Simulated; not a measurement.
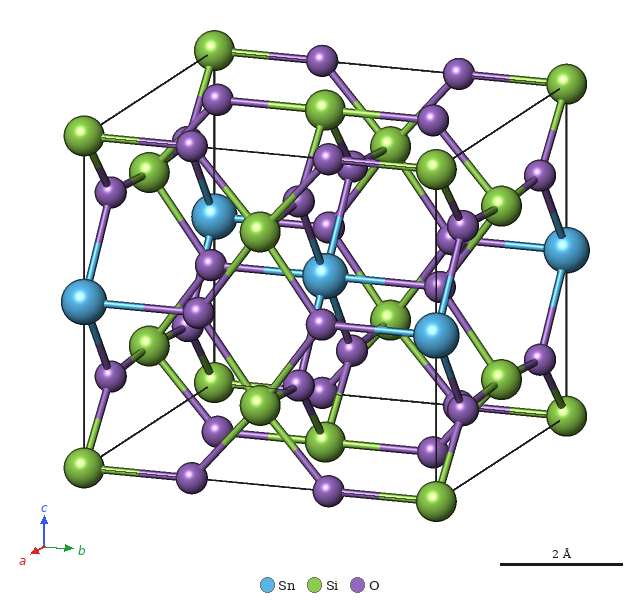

The structure above is drawn in ball-and-stick style and viewed slightly off an axis. The lines enclose the conventional unit cell; boundary atoms appear with their images.

Si$_{3}$SnO$_{8}$, space group Cmmm (No. 65), a = 6.02 Å, b = 6.21 Å, c = 5.65 Å, α = 90.00°, β = 90.00°, γ = 90.00°.

The calculation used an electronic-structure code, difference of finished runs, DFT, HSE06, plane waves, PAW, with a plane-wave cutoff of 420 eV.

Is it conducting or gapped at this level?

An insulator at this level, with a gap of 5.52 eV.

It goes back to a structure type filled with these elements by a generator (whether the compound takes this form wasn't checked). Earlier steps of the study may have refined or changed the cell and positions. It was the input of a calculation with the program.
